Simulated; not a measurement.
**ClH$_{2}$Si···NH$_{3}$ (doublet): density, localisation and related maps**

Input

```
crystal:
  periodic: [false, false, false]
  atoms:
    - { symbol: Si, position_ang: [0.079386, -0.046076, 0.037581] }
    - { symbol: H, position_ang: [0.699703, -0.559633, 2.576556] }
    - { symbol: Cl, position_ang: [1.87169, 0.111643, -1.050713] }
    - { symbol: H, position_ang: [-0.690406, 1.236825, -0.173156] }
    - { symbol: H, position_ang: [-0.702759, -1.18993, -0.558679] }
    - { symbol: "N", position_ang: [0.097021, -0.088915, 3.289999] }
    - { symbol: H, position_ang: [-0.868568, -0.383511, 3.091677] }
    - { symbol: H, position_ang: [0.147132, 0.919598, 3.085034] }
magnetization:
  spin_polarized: true
  initial_magnetization: 1
basis:
  gaussian: { orbitals: "6-31G*" }
hamiltonian:
  xc: revpbe
  dispersion: d4
relax:
  f_tol: 0.03
  max_steps: 50
output:
  orbitals: {}
```

Launched as:

```sh
dft run input.yaml --threads 2 --pin off --max-ram 3072MiB --backend cpu --events-out ev --progress --plain --runs-dir out
```

The fields are those of the run's last geometry, not of the input's.

Method: UKS revPBE-D4/6-31G* in the program.

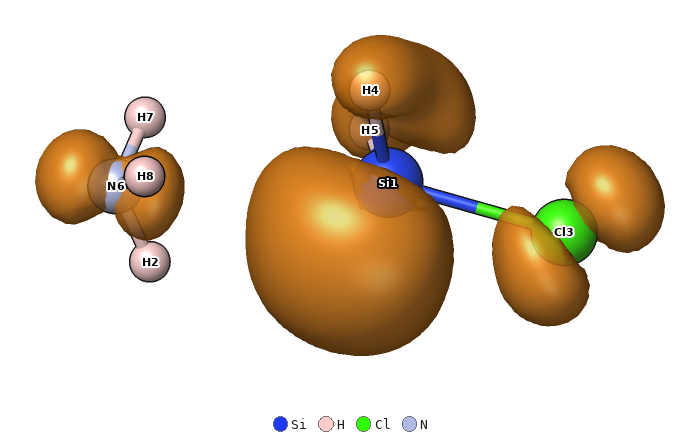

Figure 1. Isosurfaces of the spin density at +0.015 (orange) and −0.015 e/Å³ (purple), seen from one side.

**Which atoms carry the spin?**

The unpaired spin (1 electron) lies mostly on Si1 (about 0.7) and Cl3 (about 0.1), in electrons by Hirshfeld's partition. Only one sign reaches the isovalue.

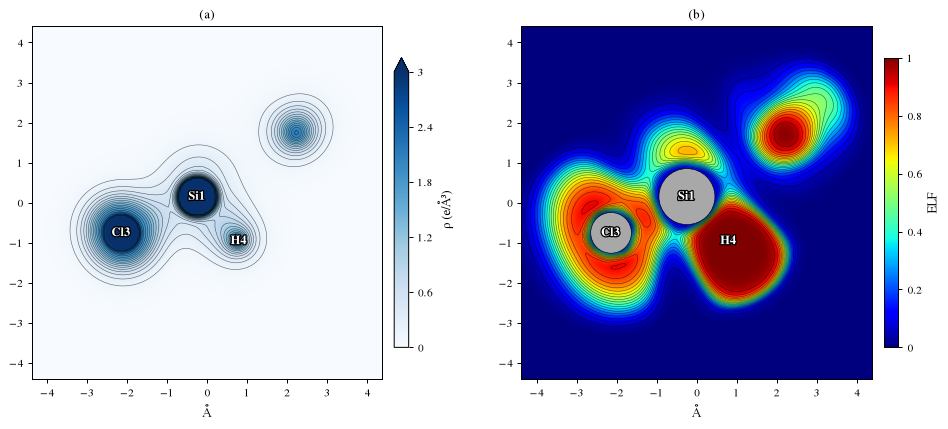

Figure 2. (a) electron density; (b) electron localisation function on the plane of atoms Cl3, Si1 and H4. Grey discs cover the atomic cores in the ELF map.

**Read the bonding off the picture.**

The section cuts through Si, Cl and H sites.
Si–Cl (2.10 Å): ρ is about 0.8 e/Å³ halfway; the ELF peaks at about 0.85 between the atoms: a shared but strongly polarised pair.
Si–H (1.51 Å): ρ at the midpoint is about 0.76 e/Å³; the ELF climbs to about 1 towards the hydrogen, as it does in any bond to H.
The ELF also peaks beside Cl3, away from the bonds: non-bonding electrons, paired or unpaired.

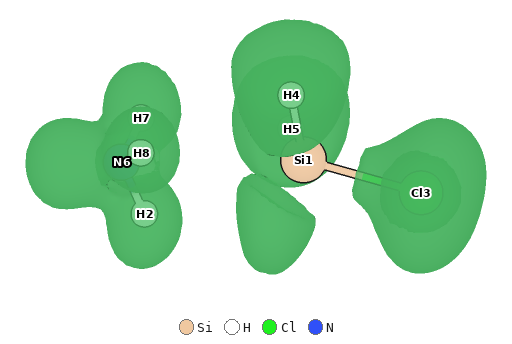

Figure 3. Isosurface of the electron localisation function at 0.75 (green), seen from one side. Only the valence region is drawn (cores and ρ < 0.01 e/Å³ removed).

**Where are the electrons localised?**

The surface consists of two regions around hydrogen nuclei, one region on Cl in which the atom's valence shell and bonds are merged, one lobe on Si, pointing away from the bonds (non-bonding electrons) and one joined region spread over several atoms (H, N), in which their bonds and any lone pairs are merged. Profiles from the grid: Si1···N6 (3.13 Å): the ELF is about 0.15 at the midpoint.

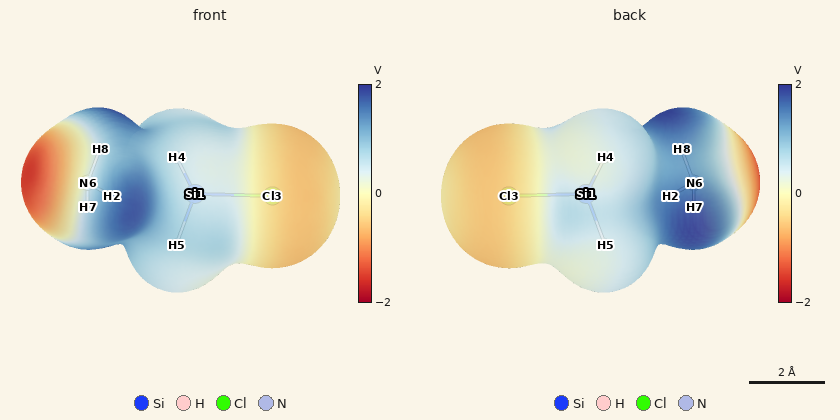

Figure 4. The electrostatic potential painted on the density surface at 0.002 e/bohr³, seen from the front and from behind; the colour scale runs from red (negative) to blue (positive).

**Where is the surface potential most negative and most positive?**

The most negative region (about −1.6 V) lies over N6, the most positive (about +1.9 V) over H7 and H8. N6 is a likely acceptor of a hydrogen bond.

Time and hardware: the revPBE-D4/6-31G* relaxation behind this (8 atoms in its input) needed 25 s (wall time) on 2 threads of Arm Neoverse V1, with a peak memory of 0.14 GiB. The host was shared, and the program was a development build.
